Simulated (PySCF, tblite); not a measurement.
**C₃H₁₂BrPSi₃: geometry, infrared bands and NMR shifts**

Wanted: the infrared bands and NMR shifts of C₃H₁₂BrPSi₃ (`C[Si@@]1(Br)CC[SiH2][SiH2]P1`), by calculation.

Programs: tblite 0.8.0 and PySCF 2.14.0, with density-fitted response routines of our own. Each step states its level of theory. These are calculated values for one molecule in the gas phase, unless marked as measured. Atoms count from 0, in the outputs and in this text.

### Step 1. Starting geometry

20 atoms, charge 0, multiplicity 1; geometry from: force field or distance geometry start.

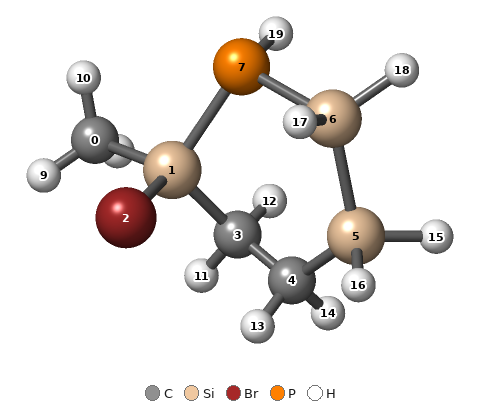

The starting geometry (carbon grey, silicon light orange, bromine red, phosphorus orange, hydrogen white), atoms numbered.

### Step 2. Geometry optimisation with GFN2-xTB

Job settings and geometry (Å):

```
{"job": {"kind": "relax", "xc": "GFN2-xTB", "basis": "xTB"}, "charge": 0, "multiplicity": 1}
C      3.005600     0.542400    -0.336400
Si     1.145700     0.557600    -0.571600
Br     0.515500     1.631400    -2.419700
C      0.549700    -1.171100    -0.465500
C     -0.816000    -1.459500    -0.937700
Si    -2.243600    -0.546400    -0.310200
Si    -1.926400     1.358200     0.728100
P      0.240300     1.614000     1.163100
H      3.257000    -0.427000     0.155600
H      3.504700     0.570700    -1.311600
H      3.271400     1.412300     0.308900
H      1.253800    -1.805800    -1.062200
H      0.685300    -1.553600     0.598500
H     -0.804300    -1.387700    -2.066000
H     -1.004500    -2.537400    -0.743200
H     -3.047000    -1.407300     0.602200
H     -3.140700    -0.271600    -1.450300
H     -2.278600     2.459500    -0.183900
H     -2.750300     1.496500     1.941800
H      0.577300     0.935500     2.414900
```

On the command line:

```bash
OMP_NUM_THREADS=1 python probes_run.py task.json out
```

The driver reads the jobs from task.json and runs them one after another.

Output:

```text
step      E/eV     max force
  0    -661.78947    3.286
  1    -662.21093    1.452
  2    -662.37102    1.180
  3    -662.51706    1.132
  4    -662.63946    0.847
  5    -662.69653    0.476
  6    -662.72389    0.394
  7    -662.75290    0.380
  8    -662.77374    0.405
  9    -662.79895    0.354
 10    -662.81309    0.229
 11    -662.82001    0.183
 12    -662.82533    0.168
 13    -662.83099    0.169
 14    -662.83618    0.150
 15    -662.84058    0.183
 16    -662.84443    0.177
 17    -662.84827    0.180
 18    -662.85212    0.177
 19    -662.85577    0.167
 20    -662.85919    0.177
 21    -662.86260    0.156
 22    -662.86609    0.191
 23    -662.86938    0.178
 24    -662.87232    0.120
 25    -662.87504    0.116
 26    -662.87765    0.125
 27    -662.88022    0.129
 28    -662.88291    0.130
 29    -662.88573    0.151
 30    -662.88847    0.111
 31    -662.89086    0.097
 32    -662.89279    0.096
 33    -662.89449    0.128
 34    -662.89626    0.119
 35    -662.89792    0.089
 36    -662.89921    0.067
 37    -662.90014    0.057
 38    -662.90087    0.055
 39    -662.90155    0.065
 40    -662.90228    0.066
 41    -662.90305    0.068
 42    -662.90384    0.086
 43    -662.90457    0.097
 44    -662.90525    0.081
 45    -662.90598    0.061
 46    -662.90690    0.074
 47    -662.90802    0.110
 48    -662.90917    0.109
 49    -662.91013    0.081
 50    -662.91086    0.054
 51    -662.91147    0.067
 52    -662.91218    0.111
 53    -662.91309    0.125
 54    -662.91409    0.092
 55    -662.91490    0.055
 56    -662.91547    0.051
 57    -662.91604    0.073
 58    -662.91673    0.095
 59    -662.91764    0.085
 60    -662.91878    0.082
 61    -662.91991    0.083
 62    -662.92111    0.090
 63    -662.92276    0.104
 64    -662.92453    0.086
 65    -662.92595    0.082
 66    -662.92697    0.073
 67    -662.92814    0.097
 68    -662.92942    0.121
 69    -662.93127    0.111
 70    -662.93298    0.079
 71    -662.93454    0.078
 72    -662.93546    0.086
 73    -662.93757    0.122
 74    -662.93947    0.111
 75    -662.94144    0.106
 76    -662.94284    0.117
 77    -662.94382    0.106
 78    -662.94510    0.087
 79    -662.94659    0.073
 80    -662.94785    0.070
 81    -662.94872    0.055
 82    -662.94943    0.064
 83    -662.95010    0.076
 84    -662.95092    0.083
 85    -662.95201    0.086
 86    -662.95315    0.079
 87    -662.95399    0.062
 88    -662.95452    0.054
 89    -662.95493    0.061
 90    -662.95539    0.069
 91    -662.95589    0.068
 92    -662.95631    0.045
 93    -662.95669    0.042
 94    -662.95702    0.056
 95    -662.95746    0.069
 96    -662.95788    0.058
 97    -662.95823    0.037
 98    -662.95847    0.034
 99    -662.95864    0.034
100    -662.95883    0.049
101    -662.95911    0.051
102    -662.95953    0.045
103    -662.95990    0.037
104    -662.96021    0.034
105    -662.96043    0.029
106    -662.96055    0.026
107    -662.96064    0.022
108    -662.96073    0.021
109    -662.96082    0.024
110    -662.96090    0.017
111    -662.96094    0.015
112    -662.96097    0.012
113    -662.96099    0.012
114    -662.96102    0.015
115    -662.96106    0.012
116    -662.96108    0.014
117    -662.96111    0.015
118    -662.96114    0.012
119    -662.96117    0.014
120    -662.96121    0.012
121    -662.96122    0.007
```

Step by step: (not every step is listed)

| step | energy from step 0 (eV) | largest force (eV/Å) |
| --- | --- | --- |
| 0 | 0.0000 | 3.2857 |
| 1 | -0.4215 | 1.4522 |
| 2 | -0.5815 | 1.1796 |
| 3 | -0.7276 | 1.1317 |
| 4 | -0.8500 | 0.8472 |
| 5 | -0.9071 | 0.4762 |
| 6 | -0.9344 | 0.3945 |
| 7 | -0.9634 | 0.3797 |
| 8 | -0.9843 | 0.4055 |
| 18 | -1.0626 | 0.1774 |
| 28 | -1.0934 | 0.1297 |
| 38 | -1.1114 | 0.0553 |
| 48 | -1.1197 | 0.1090 |
| 58 | -1.1273 | 0.0949 |
| 68 | -1.1399 | 0.1210 |
| 78 | -1.1556 | 0.0873 |
| 88 | -1.1650 | 0.0541 |
| 98 | -1.1690 | 0.0345 |
| 108 | -1.1713 | 0.0213 |
| 116 | -1.1716 | 0.0136 |
| 117 | -1.1716 | 0.0146 |
| 118 | -1.1717 | 0.0124 |
| 119 | -1.1717 | 0.0137 |
| 120 | -1.1717 | 0.0118 |
| 121 | -1.1717 | 0.0073 |

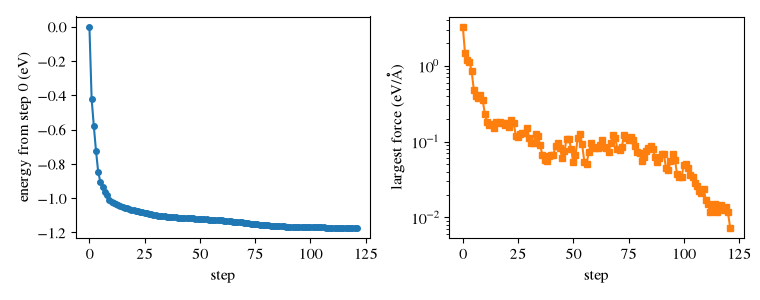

Energy and force, step by step.

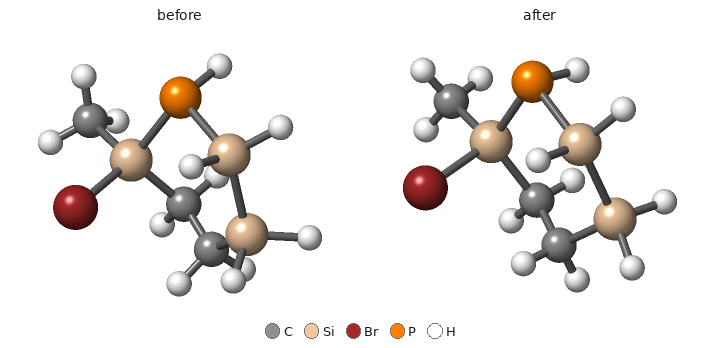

Before and after, at one scale.

Close pairs (by a distance rule), those that changed most:

| bond | before (Å) | after (Å) | change (Å) |
| --- | --- | --- | --- |
| Si5–Si6 | 2.192 | 2.331 | +0.138 |
| C4–Si5 | 1.807 | 1.915 | +0.108 |
| Si1–C3 | 1.832 | 1.919 | +0.088 |
| P7–H19 | 1.463 | 1.381 | -0.082 |
| C3–C4 | 1.474 | 1.531 | +0.057 |
| C3–H12 | 1.139 | 1.093 | -0.046 |
| C4–H13 | 1.131 | 1.093 | -0.038 |
| C0–H8 | 1.116 | 1.086 | -0.030 |

The end geometry stands in the next job.

### Step 3. Infrared spectrum with GFN2-xTB

Job settings and geometry (Å):

```
{"job": {"kind": "ir", "xc": "GFN2-xTB", "basis": "xTB"}, "charge": 0, "multiplicity": 1}
C      3.057485     0.489167    -0.117337
Si     1.177006     0.535124    -0.383789
Br     0.839306     1.589247    -2.345685
C      0.491499    -1.238197    -0.647613
C     -0.923916    -1.325226    -1.224275
Si    -2.312351    -0.740165    -0.042190
Si    -1.959741     1.467766     0.615620
P      0.198184     1.823898     1.157016
H      3.306707    -0.031295     0.802595
H      3.561237    -0.013391    -0.938485
H      3.456021     1.497695    -0.044847
H      1.181076    -1.757067    -1.319738
H      0.529492    -1.774800     0.303291
H     -0.969034    -0.754684    -2.155316
H     -1.119625    -2.364191    -1.502703
H     -2.297007    -1.667269     1.105070
H     -3.582153    -0.930984    -0.749385
H     -2.215078     2.477068    -0.417696
H     -2.682080     1.878096     1.826152
H      0.257824     0.849888     2.134268
```

Output:

```text
mode    cm-1     km/mol
  1      38.0      2.84
  2      58.3      1.02
  3      89.3      4.07
  4     101.0      0.50
  5     109.7      1.24
  6     138.5      4.94
  7     148.7      3.09
  8     160.4      4.40
  9     181.3     11.11
 10     230.5      3.01
 11     318.9     27.90
 12     341.4      3.49
 13     363.6     14.70
 14     400.5     48.70
 15     429.4     11.68
 16     465.5     25.22
 17     491.6     38.93
 18     540.4     13.08
 19     568.2     27.25
 20     598.0    228.11
 21     635.3    103.29
 22     668.1    229.59
 23     672.0     63.79
 24     687.7    135.81
 25     745.1      9.21
 26     753.4    124.11
 27     765.8    121.40
 28     772.1     71.47
 29     788.2    172.14
 30     806.1    119.78
 31     825.9    102.87
 32     835.1     72.61
 33    1066.2      8.07
 34    1076.3     24.33
 35    1154.9     12.80
 36    1284.0      1.94
 37    1294.8      6.05
 38    1367.7     22.37
 39    1468.9      0.38
 40    1472.3      3.10
 41    1474.6      1.13
 42    1487.8      4.97
 43    2154.1    180.85
 44    2198.5    301.37
 45    2216.7    186.45
 46    2232.2    302.55
 47    2320.2    205.48
 48    2937.2     45.91
 49    2945.8     31.02
 50    2961.7     25.48
 51    2969.5     18.34
 52    3030.4     19.69
 53    3030.8     18.34
 54    3037.4     11.22
```

Which atoms move in the most intense modes:

| cm⁻¹ | km/mol | atoms |
| --- | --- | --- |
| 598 | 228.1 | H15 29 %, H18 22 % |
| 668 | 229.6 | H19 18 %, Si5 16 %, C4 13 %, C3 11 % |
| 788 | 172.1 | H15 23 %, H17 20 %, H18 19 %, H16 18 % |
| 2154 | 180.8 | H15 95 % |
| 2198 | 301.4 | H18 96 % |
| 2217 | 186.4 | H17 93 % |
| 2232 | 302.6 | H16 95 % |
| 2320 | 205.5 | H19 96 % |

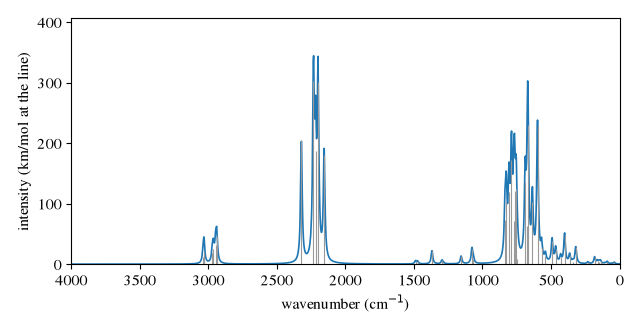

The infrared spectrum from these modes, unscaled. Lines are broadened to a width of 14 cm⁻¹ (Lorentzian).

### Step 4. Nuclear shieldings: PBE0/pcSseg-1

Same as in step 3 but for these lines:

```diff
@@ -1,2 +1,2 @@
-{"job": {"kind": "ir", "xc": "GFN2-xTB", "basis": "xTB"}, "charge": 0, "multiplicity": 1}
+{"job": {"kind": "nmr", "xc": "PBE0", "basis": "pcSseg-1"}, "charge": 0, "multiplicity": 1}
 C      3.057485     0.489167    -0.117337
```

With the program's defaults for keys left out, this is: GIAO PBE0/pcSseg-1 NMR shielding, non-relativistic, gas phase.

Output:

```text
coarse grid: 78184 points
cycle   1  E = -3904.2869035878  dE = -7.048e-01  |g| = 8.099e-01  |ddm| = 4.234e+00
cycle   2  E = -3904.2773175595  dE =  9.586e-03  |g| = 5.920e-01  |ddm| = 9.350e-01
cycle   3  E = -3904.3441692370  dE = -6.685e-02  |g| = 1.643e-01  |ddm| = 6.503e-01
cycle   4  E = -3904.3511628686  dE = -6.994e-03  |g| = 3.125e-02  |ddm| = 1.843e-01
cycle   5  E = -3904.3513622026  dE = -1.993e-04  |g| = 1.031e-02  |ddm| = 4.779e-02
cycle   6  E = -3904.3513915098  dE = -2.931e-05  |g| = 1.877e-03  |ddm| = 1.548e-02
cycle   7  E = -3904.3513922868  dE = -7.770e-07  |g| = 5.661e-04  |ddm| = 3.195e-03
final grid: 158872 points
cycle   8  E = -3904.3513796677  dE = -1.197e-07  |g| = 6.981e-04  |ddm| = 3.860e-03
cycle   9  E = -3904.3513795799  dE =  8.779e-08  |g| = 9.089e-04  |ddm| = 2.207e-03
cycle  10  E = -3904.3513798050  dE = -2.251e-07  |g| = 7.075e-05  |ddm| = 1.237e-03
cycle  11  E = -3904.3513798066  dE = -1.564e-09  |g| = 1.228e-05  |ddm| = 1.245e-04
cycle  12  E = -3904.3513798066  dE = -3.547e-11  |g| = 4.396e-06  |ddm| = 2.518e-05
converged SCF energy = -3904.3513798066

GIAO shielding tensors (ppm)
atom      isotropic    diamagn.    paramagn.     s11        s22        s33       span
  0 C      176.972     253.497     -76.525    167.952    170.629    192.335     24.384
  1 Si     303.972     879.123    -575.150    279.613    295.797    336.507     56.894
  2 Br    2652.791    3126.800    -474.010   2496.591   2616.686   2845.095    348.504
  3 C      163.031     255.485     -92.454    156.913    160.977    171.202     14.289
  4 C      179.551     250.292     -70.741    170.350    177.870    190.434     20.084
  5 Si     431.604     879.548    -447.944    400.849    431.340    462.622     61.773
  6 Si     445.859     879.943    -434.084    436.016    443.043    458.517     22.500
  7 P      613.888     969.385    -355.497    540.761    573.069    727.835    187.074
  8 H       31.357      30.880       0.478     26.659     28.669     38.744     12.086
  9 H       31.043      29.494       1.549     26.472     28.841     37.816     11.345
 10 H       30.856      28.992       1.864     26.551     28.651     37.365     10.815
 11 H       30.264      32.046      -1.782     25.076     28.948     36.767     11.691
 12 H       30.758      33.788      -3.030     26.880     29.824     35.570      8.690
 13 H       29.986      31.479      -1.493     24.742     31.245     33.972      9.230
 14 H       30.328      29.590       0.738     23.979     27.942     39.062     15.084
 15 H       27.815      29.137      -1.322     24.595     25.382     33.467      8.872
 16 H       27.867      28.451      -0.584     24.248     24.916     34.436     10.188
 17 H       27.341      29.188      -1.847     23.527     26.087     32.409      8.882
 18 H       27.608      28.624      -1.016     23.244     24.909     34.671     11.428
 19 H       31.158      32.664      -1.506     26.558     27.307     39.609     13.051
```

Run time: 3.6 min. Hardware: 1 thread of Intel Xeon at 2.50GHz, shared host; peak memory 1.3 GiB.

The references, computed at this level on geometries of the same kind, shield at (ppm): 1H TMS 31.72, 13C TMS 186.9, 29Si TMS 349.2, 31P H3PO4 318.4, 79Br HBr 2622. Their shielding less the atom's gives the shift. The references are single molecules in the gas phase, so shifts against H2O, NH3, PH3, H3PO4 or CFCl3 are not on the usual liquid scales and can be off by tens of ppm. Atoms listed in one row are averaged.

| atoms | environment | σ (ppm) | δ (ppm) | δ scaled to CDCl3 |
| --- | --- | --- | --- | --- |
| C3 | sp3 CH2 bonded to Si | 163.0 | 23.9 | 21.4 |
| C0 | methyl carbon bonded to Si | 177.0 | 10.0 | 7.8 |
| C4 | sp3 CH2 bonded to Si | 179.6 | 7.4 | 5.3 |
| H17 | hydrogen on a silicon bonded to P, Si, in a 6-membered ring | 27.34 | 4.38 | – |
| H18 | hydrogen on a silicon bonded to P, Si, in a 6-membered ring | 27.61 | 4.11 | – |
| H15 | hydrogen on a silicon bonded to C, Si, in a 6-membered ring | 27.81 | 3.90 | – |
| H16 | hydrogen on a silicon bonded to C, Si, in a 6-membered ring | 27.87 | 3.85 | – |
| H13 | hydrogen on an sp3 CH2 bonded to Si | 29.99 | 1.73 | 1.74 |
| H11 | hydrogen on an sp3 CH2 bonded to Si | 30.26 | 1.45 | 1.48 |
| H14 | hydrogen on an sp3 CH2 bonded to Si | 30.33 | 1.39 | 1.42 |
| H12 | hydrogen on an sp3 CH2 bonded to Si | 30.76 | 0.96 | 1.01 |
| H8, H9, H10 | hydrogen on a methyl carbon bonded to Si | 31.09 | 0.63 | 0.70 |
| H19 | hydrogen on a phosphorus bonded to 2 Si, in a 6-membered ring | 31.16 | 0.56 | – |
| Si1 | silicon bonded to 2 C, Br, P, in a 6-membered ring | 304.0 | 45.2 | – |
| Si5 | silicon bonded to C, Si, 2 H, in a 6-membered ring | 431.6 | -82.4 | – |
| Si6 | silicon bonded to P, Si, 2 H, in a 6-membered ring | 445.9 | -96.7 | – |
| Br2 | bromine bonded to Si | 2653 | -31 | – |
| P7 | phosphorus bonded to 2 Si, H, in a 6-membered ring | 613.9 | -295.5 | – |

The scaled column applies a straight-line fit of computed shieldings to shifts measured in CDCl3, with any fitted terms for Cl, Br or S neighbours (root-mean-square error 0.16 ppm for H, 1.9 ppm for C).

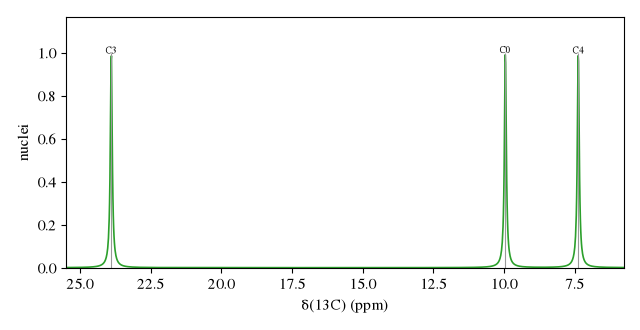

13C lines at the computed shifts, without couplings. Lines are broadened to a width of 0.08 ppm (Lorentzian).

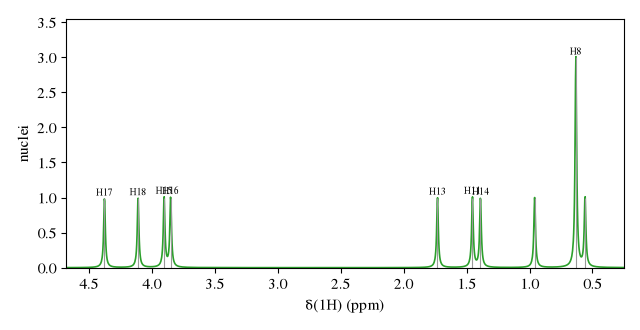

1H lines at the computed shifts, without couplings. Lines are broadened to a width of 0.02 ppm (Lorentzian).

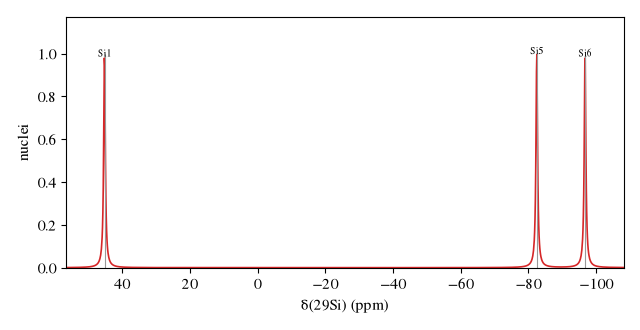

29Si lines at the computed shifts, without couplings. Lines are broadened to a width of 0.57 ppm (Lorentzian).

The run also stored atomic charges by several schemes (e):

| atoms | Mulliken | IAO | Hirshfeld | ESP fit |
| --- | --- | --- | --- | --- |
| C0 | -0.59 | -0.71 | -0.22 | -0.76 |
| Si1 | 0.75 | 0.82 | 0.33 | 0.51 |
| Br2 | -0.38 | -0.29 | -0.11 | -0.17 |
| C3 | -0.51 | -0.53 | -0.16 | -0.39 |
| C4 | -0.51 | -0.51 | -0.16 | -0.16 |
| Si5 | 0.34 | 0.44 | 0.24 | 0.15 |
| Si6 | 0.15 | 0.27 | 0.18 | 0.20 |
| P7 | -0.28 | -0.20 | -0.07 | -0.37 |

ESP fit charges:

C0 -0.76; Si1 0.51; Br2 -0.17; C3 -0.39; C4 -0.16; Si5 0.15; Si6 0.20; P7 -0.37; H8 0.22; H9 0.20; H10 0.20; H11 0.14; H12 0.13; H13 0.05; H14 0.10; H15 -0.06; H16 -0.06; H17 -0.04; H18 -0.04; H19 0.14

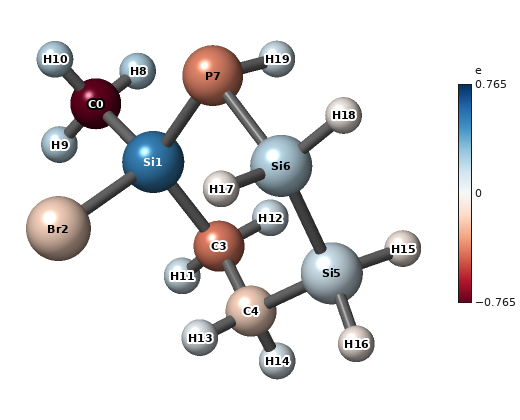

ESP fit charges, as colours on the atoms.

Mayer bond orders: C0–Si1 0.99, Si1–Br2 0.87, Si1–C3 0.89, C3–C4 1.03, C4–Si5 0.91, Si5–Si6 0.88, Si6–P7 0.89, P7–Si1 1.03.

Ring of atoms Si1, C3, C4, Si5, Si6, P7: NICS(0) -1.3, NICS(1) -1.6, NICS(1)zz 4.3 ppm (means of both faces).

### Step 5. Results

```
                                                              quantity                                                           value
                             strongest single infrared mode (GFN2-xTB)                                           2232 cm⁻¹, 303 km/mol
                                          zero-point energy (GFN2-xTB)                                                   85.6 kcal/mol
                                13C shifts against TMS (PBE0/pcSseg-1)                                             23.9, 10.0, 7.4 ppm
1H shifts against TMS (PBE0/pcSseg-1, means over atoms taken as alike)  4.38, 4.11, 3.90, 3.85, 1.73, 1.45, 1.39, 0.96, 0.63, 0.56 ppm
                               29Si shifts against TMS (PBE0/pcSseg-1)                                          45.2, -82.4, -96.7 ppm
                               79Br shifts against HBr (PBE0/pcSseg-1)                                                         -31 ppm
                              31P shifts against H3PO4 (PBE0/pcSseg-1)                                                      -295.5 ppm
```

In words: Over 121 steps the energy fell by 1.172 eV; of the close pairs, Si5–Si6 changed most, 2.192 to 2.331 Å. No mode is imaginary among the 54: a minimum at this level. The strongest single mode, at 2232 cm⁻¹, moves mainly H16. Unscaled tight-binding wavenumbers are off by several per cent, some by more. Its intensities can rank the bands wrongly. At PBE0/pcSseg-1: Shielding is most anisotropic at Br2 (span 349 ppm, paramagnetic term -474 ppm). Spin-orbit coupling is left out, which matters for shieldings and couplings at and beside the heavy atoms.
